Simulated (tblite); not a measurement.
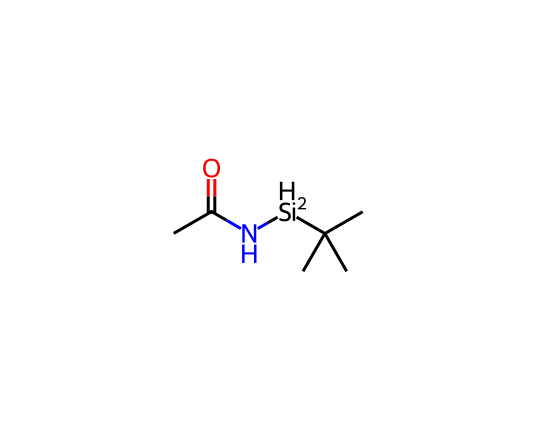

Figure made from data computed with tblite.

A structural formula.

Write the SMILES.

Answer. CC(=O)N[SiH2]C(C)(C)C

What is the molecular formula?

Answer. C6H15NOSi.

Run time: the GFN2-xTB harmonic vibrations run behind this (24 atoms in its input) needed 2.1 s of wall time on one thread of Arm Neoverse N1, with a peak memory of 0.18 GiB. The host was shared with other jobs.
